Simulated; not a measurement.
# Sc3F: one candidate structure, part 3 of 3

Aim: relax Sc3F from this start, Cu3Pd type (P4/mmm, No. 123), and see where it ends.

DFT PBE, scalar-relativistic, plane waves, PAW.

## 4. Coarse relaxation

Contents of input.yaml:

```yaml
crystal:
  lattice:
    - [5.1537580102, 0.0, 0.0]
    - [0.0, 5.1537580102, 0.0]
    - [0.0, 0.0, 3.2370310781]
  atoms:
    - { symbol: Sc, position: [0.0, 0.5, 0.5] }
    - { symbol: Sc, position: [0.5, 0.0, 0.5] }
    - { symbol: Sc, position: [0.5, 0.5, 0.0] }
    - { symbol: F, position: [0.0, 0.0, 0.0] }
basis:
  ecutwfc: 420
kpoints:
  mp_grid: { grid: [4, 4, 6] }
hamiltonian:
  xc: pbe
scf:
  occupations: { method: gaussian, width: 0.1 }
  lower_state_search: "off"
output:
  forces: true
  stress: true
  eigenvalues: true
relax:
  adjacent_minimum: "off"
  f_tol: 0.04
  max_steps: 70
  cell: { stress_tol: 0.4 }
```

Launch:

```sh
$ dft run input.yaml --threads 1 --pin off --max-ram 2560MiB --backend cpu --events-out ev --progress --plain --runs-dir out
```

Output (excerpt; [...] marks lines left out):

```text
Warning: RAYON_NUM_THREADS=1 ignored (pool sized by the plan → 1); use --threads N
[...]
Pseudopotentials: kind: paw
Pseudopotential: Sc, paw, valence charge 11, recommended cutoff 420 eV (normal), Sc.paw
Pseudopotential: F, paw, valence charge 7, recommended cutoff 420 eV (normal), F.paw
Functional definition: PBE
[...]
Crystal: 4 atoms, lattice volume = 85.979 Å³
[...]
  cell:  # Å, volume = 85.4616 Å³
    - [5.175826721863706, 3.51387436425059e-36, 0.0]
    - [3.51387436425059e-36, 5.175826721863706, 0.0]
    - [0.0, 0.0, 3.1901521074067962]
  atoms:
    - { symbol: Sc, position: [1.3867561571293406e-36, 0.5000000000000001, 0.5] }
    - { symbol: Sc, position: [0.5000000000000001, 0.0, 0.5] }
    - { symbol: Sc, position: [0.5000000000000001, 0.5000000000000001, 0.0] }
    - { symbol: F, position: [1.6787048217881492e-36, 3.6493583082351067e-37, 0.0] }
```

Run time: 7.2 s. Hardware: 1 thread of Intel Xeon 6975P-C (Granite Rapids), shared host; peak memory 0.4 GiB.

The steps of the relaxation:

```csv
step,energy from step 1 (eV/cell),largest force component (eV/Å),pressure (GPa),volume (Å³)
1,0.0000,0.0000,-0.37,85.98
2,-0.0060,0.0000,0.21,85.10
3,-0.0062,0.0000,-0.01,85.46
4,-0.0057,0.0000,-0.02,85.46
```

Step 1 is the start. Step 4 repeats the geometry before it on a plane-wave basis chosen anew for that cell, so its energy need not be comparable with the rows above.

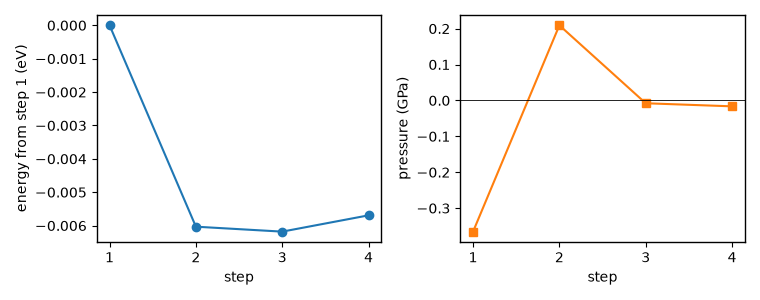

Energy and pressure along the relaxation.

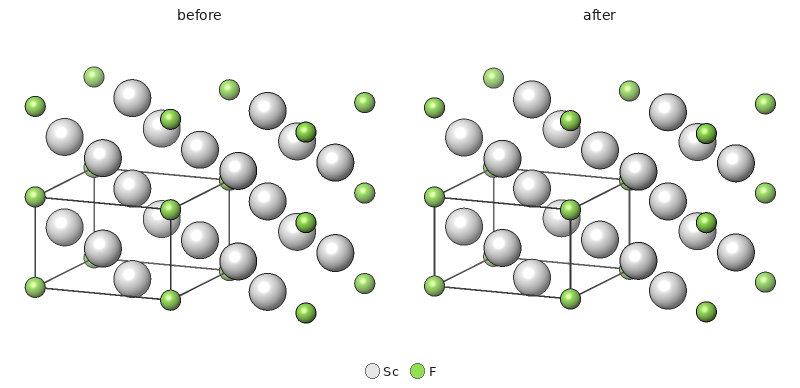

Before and after, at one scale. The change is too small to see at this scale.

|  | before | after | change |
| --- | --- | --- | --- |
| a (Å) | 5.154 | 5.176 | +0.4 % |
| b (Å) | 5.154 | 5.176 | +0.4 % |
| c (Å) | 3.237 | 3.190 | -1.4 % |
| volume (Å³/atom) | 21.49 | 21.37 | -0.6 % |
| shortest distance (Å) | 3.043 | 3.040 | -0.1 % |
| space group (0.01 Å) | P4/mmm | P4/mmm | same |

Forces and stress were held to the start's 16 operations: a distortion of lower symmetry was not tested.

## 5. Relaxing cell and atoms

Contents of input.yaml:

```yaml
crystal:
  lattice:
    - [5.1758267219, 0.0, 0.0]
    - [0.0, 5.1758267219, 0.0]
    - [0.0, 0.0, 3.1901521074]
  atoms:
    - { symbol: Sc, position: [0.0, 0.5, 0.5] }
    - { symbol: Sc, position: [0.5, 0.0, 0.5] }
    - { symbol: Sc, position: [0.5, 0.5, 0.0] }
    - { symbol: F, position: [0.0, 0.0, 0.0] }
basis:
  ecutwfc: 420
kpoints:
  mp_grid: { grid: [10, 10, 14] }
hamiltonian:
  xc: pbe
scf:
  occupations: { method: gaussian, width: 0.1 }
output:
  forces: true
  stress: true
  eigenvalues: true
relax:
  adjacent_minimum: "off"
  f_tol: 0.01
  max_steps: 80
  cell: { stress_tol: 0.05 }
```

Launch:

```sh
$ dft run input.yaml --threads 1 --pin off --max-ram 2560MiB --backend cpu --events-out ev --progress --plain --runs-dir out
```

Output (excerpt; [...] marks lines left out):

```text
Warning: RAYON_NUM_THREADS=1 ignored (pool sized by the plan → 1); use --threads N
[...]
Pseudopotentials: kind: paw
Pseudopotential: Sc, paw, valence charge 11, recommended cutoff 420 eV (normal), Sc.paw
Pseudopotential: F, paw, valence charge 7, recommended cutoff 420 eV (normal), F.paw
Functional definition: PBE
[...]
Crystal: 4 atoms, lattice volume = 85.462 Å³
[...]
  cell:  # Å, volume = 85.3172 Å³
    - [5.174870770621507, -7.072071125809633e-36, 0.0]
    - [-7.072071125809633e-36, 5.174870770621507, 0.0]
    - [0.0, 0.0, 3.1859393263748395]
  atoms:
    - { symbol: Sc, position: [1.0465338697816156e-35, 0.5, 0.49999999999999994] }
    - { symbol: Sc, position: [0.5, -1.7442231163026924e-36, 0.49999999999999994] }
    - { symbol: Sc, position: [0.5, 0.5, 0.0] }
    - { symbol: F, position: [-2.674475444997462e-35, 5.814077054342309e-37, 0.0] }
```

It took 30 s on 1 thread of Intel Xeon 6975P-C (Granite Rapids), shared host; peak memory 0.6 GiB.

The steps of the relaxation:

| step | energy from step 1 (eV/cell) | largest force component (eV/Å) | pressure (GPa) | volume (Å³) |
| --- | --- | --- | --- | --- |
| 1 | 0.0000 | 0.0000 | -0.06 | 85.46 |
| 2 | -0.0002 | 0.0000 | 0.02 | 85.32 |
| 3 | 0.0000 | 0.0000 | 0.02 | 85.32 |

Step 1 is the start. Step 3 repeats the geometry before it on a plane-wave basis chosen anew for that cell, so its energy need not be comparable with the rows above.

|  | before | after | change |
| --- | --- | --- | --- |
| a (Å) | 5.176 | 5.175 | 0.0 % |
| b (Å) | 5.176 | 5.175 | 0.0 % |
| c (Å) | 3.190 | 3.186 | -0.1 % |
| volume (Å³/atom) | 21.37 | 21.33 | -0.2 % |
| shortest distance (Å) | 3.040 | 3.038 | 0.0 % |
| space group (0.01 Å) | P4/mmm | P4/mmm | same |

The run keeps the 16 symmetry operations of the start, so it could not have lowered the symmetry.

## 6. Results

This closing draws on all 3 parts. Changes of volume or cell count from the first structure of part 1.

Formation energies count from the elements, computed with the same settings in runs not shown here.

| quantity | value |
| --- | --- |
| cell | a = 5.175 Å, b = 5.175 Å, c = 3.186 Å, α = 90.00°, β = 90.00°, γ = 90.00° |
| space group | P4/mmm (No. 123) |
| volume | 21.33 Å³/atom |
| gap on the mesh | none (metal) |
| formation energy from the elements | -0.391 eV/atom |

What this shows: The space group stayed P4/mmm, and from the first guess the volume went from 16.38 to 21.33 Å³/atom. With -0.39 eV/atom it lies under the elements, which doesn't yet make it stable against other compounds of them.
